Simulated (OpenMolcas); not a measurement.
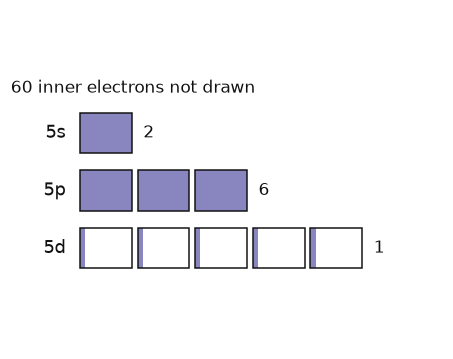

Fig. 1: The outer shells of the leading configuration of the lowest level: a box for each of the 2l + 1 orbitals, shaded by the share of the shell that is filled, with the electron count at the right.

## Re⁶⁺ complex: multiconfigurational calculation

Re⁶⁺ with 6 ligands (NCH; octahedron, 1.93 Å), with no charges around it. Computed at this level: state-averaged SS-CASPT2, IPEA shift 0.25, imaginary shift 0.1 hartree, closed shells 5s 5p of the metal and the valence shells of the ligands correlated, active space 1 electron in the shell 5d, basis ANO-RCC-VTZP on the metal and ANO-RCC-VDZP on the ligands, DKH2 scalar Hamiltonian, spin-orbit coupling by RASSI with atomic mean-field integrals (OpenMolcas).

Input:
```
&GATEWAY
Coord
19

Re 0.0 0.0 0.0
N 1.930000 0.000000 0.000000
C 3.080000 0.000000 0.000000
H 4.150000 0.000000 0.000000
N 0.000000 1.930000 0.000000
C 0.000000 3.080000 0.000000
H 0.000000 4.150000 0.000000
N -1.930000 0.000000 0.000000
C -3.080000 0.000000 0.000000
H -4.150000 0.000000 0.000000
N 0.000000 -1.930000 0.000000
C 0.000000 -3.080000 0.000000
H 0.000000 -4.150000 0.000000
N 0.000000 0.000000 1.930000
C 0.000000 0.000000 3.080000
H 0.000000 0.000000 4.150000
N 0.000000 0.000000 -1.930000
C 0.000000 0.000000 -3.080000
H 0.000000 0.000000 -4.150000
Basis=Re.ANO-RCC-VTZP,C.ANO-RCC-VDZP,H.ANO-RCC-VDZP,N.ANO-RCC-VDZP
Group=XYZ
NoMove
AngMom=0.0 0.0 0.0
AMFI
RICD
&SEWARD
&RASSCF
FileOrb=start.orb
Symmetry=1
Spin=2
nActEl=1 0 0
Inactive=36 40
Ras2=5 0
CIRoot=5 5 1
SDav=5
CIMx=300
Iter=150 100
PrWF=0.3
OrbListing=Nothing
MaxOrb=0
LevShft=1.0
>>> COPY $Project.JobIph JOB001
&RASSI
NrOfJobIphs=1 5
1 2 3 4 5
IphNames
JOB001
EJob
SpinOrbit
DIPRint=1.0
SOCoupling=1000.0
Subsets=2
Property=9
'ANGMOM' 1 'ANGMOM' 2 'ANGMOM' 3 'MLTPL  1' 1 'MLTPL  1' 2 'MLTPL  1' 3
'AMFI' 1 'AMFI' 2 'AMFI' 3
SOProperty=3
'ANGMOM' 1 'ANGMOM' 2 'ANGMOM' 3
>>> COPY JOB001 $Project.JobIph
&CASPT2
Multistate=5 1 2 3 4 5
NoMult
Frozen=20 22
IPEA=0.25
Imaginary=0.1
MaxIter=60
WThr=0.0 0.3 0.05
PrWF=0.5
NoMix
```

The file start.orb holds starting orbitals from an earlier step. A driver script formed the levels outside the program, from RASSI's spin-orbit matrix and the CASPT2 energies (for multi-state variants, the effective Hamiltonian), averaged over the components of each term or state. The log and the time are those of the CASPT2 step.

Hardware: 1 thread of Arm Neoverse V2, 24 GiB of memory available, shared host.

Run as:
```bash
OMP_NUM_THREADS=1 MOLCAS_MEM=2457 MOLCAS_PROJECT=a pymolcas a.inp > a.log  # once for each step of the input, in one work folder
```

Log (extracts):
```
--- CASPT2 ---
Orbital specifications:
      -----------------------

      Symmetry species                           1   2
                                                ag  au
      Frozen orbitals                           20  22
      Inactive orbitals                         16  18
      Active orbitals                            5   0
      Secondary orbitals                       109 112
      Deleted orbitals                           0   0
      Number of basis functions                150 152
Type of calculation                        SS-CASPT2
      Fock operator                              state-specific
      IPEA shift                                 0.25
      Real shift                                 0.00
      Imaginary shift                            0.10
      The input orbitals will be transformed to quasi-canonical
Reference energy:      -17230.6420565582
      E2 (Non-variational):      -2.2027672629
      Shift correction:          -0.0036130245
      E2 (Variational):          -2.2063802874
      Total energy:          -17232.8484368456
      Residual norm:              0.0000005438
      Reference weight:           0.56337
      Contributions to the CASPT2 correlation energy
      Active & Virtual Only:          0.0000000041
      One Inactive Excited:          -0.0916260211
      Two Inactive Excited:          -2.1111412458
Reference energy:      -17230.6420565580
      E2 (Non-variational):      -2.2027439333
      Shift correction:          -0.0036120515
      E2 (Variational):          -2.2063559848
      Total energy:          -17232.8484125428
      Residual norm:              0.0000005425
      Reference weight:           0.56338
      Contributions to the CASPT2 correlation energy
      Active & Virtual Only:          0.0000000041
      One Inactive Excited:          -0.0916262190
      Two Inactive Excited:          -2.1111177183
::    CASPT2 Root  1     Total energy: -17232.84843685
::    CASPT2 Root  2     Total energy: -17232.84841254
::    CASPT2 Root  3     Total energy: -17232.84843787
::    CASPT2 Root  4     Total energy: -17232.60179253
::    CASPT2 Root  5     Total energy: -17232.60176127
```

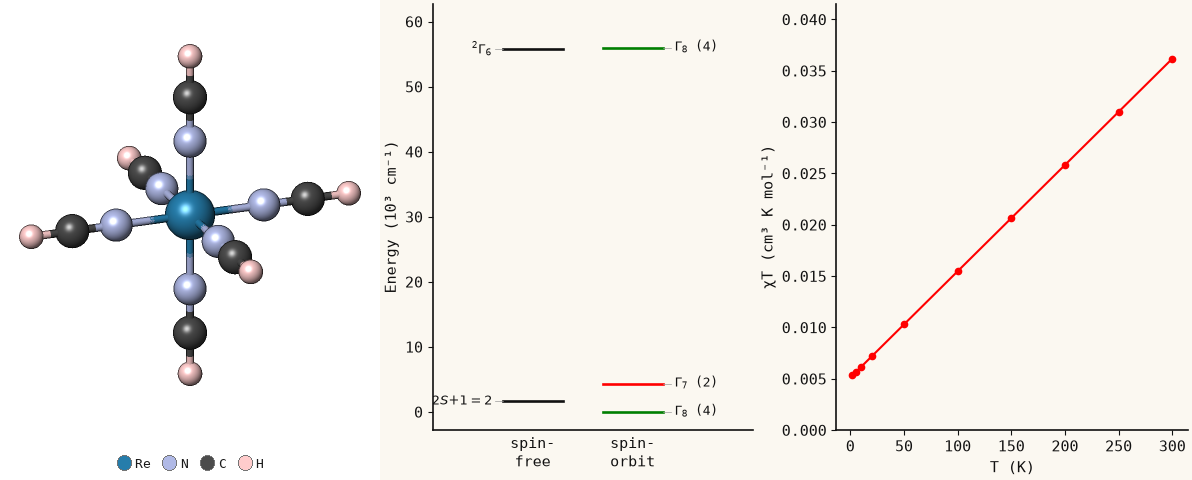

Fig. 2: Re⁶⁺ (5d) with 6 ligands, HCN (bound by N), at 1.93 Å (arrangement: octahedron, Oh), and its levels and susceptibility. Labels give the representation in O, Td, D4 or D3 as the site allows (double group for half-integer spin) where it could be assigned and, in brackets, the degeneracy; spin-free states, where drawn, share the zero of the spin-orbit levels. Powder susceptibility by Van Vleck's formula. The ground level is Γ₈, 4-fold degenerate, 100 % from states of spin multiplicity 2. The next level lies at 4,340 cm⁻¹ (Γ₇). χT is 0.00531 cm³ K mol⁻¹ at 2 K and 0.0362 at 300 K, an effective moment of 0.54 μB.

Key numbers:

| quantity | value |
| --- | --- |
| outcome | converged |
| energy of the lowest spin-free term | −17232.84843 hartree |
| energy of the lowest spin-orbit level | −17232.85579 hartree |
| CASPT2 correlation energy | −2.2064 hartree |
| largest spread among components of a term | 6.9 cm⁻¹ |
| lowest reference weight | 0.561 |
| wall time | 2.1 min |
| peak memory | 0.65 GiB |

Remarks:

To bear in mind: covalent bonds, ligand orbitals missing from the active space; distances are set from ionic radii, not optimised.
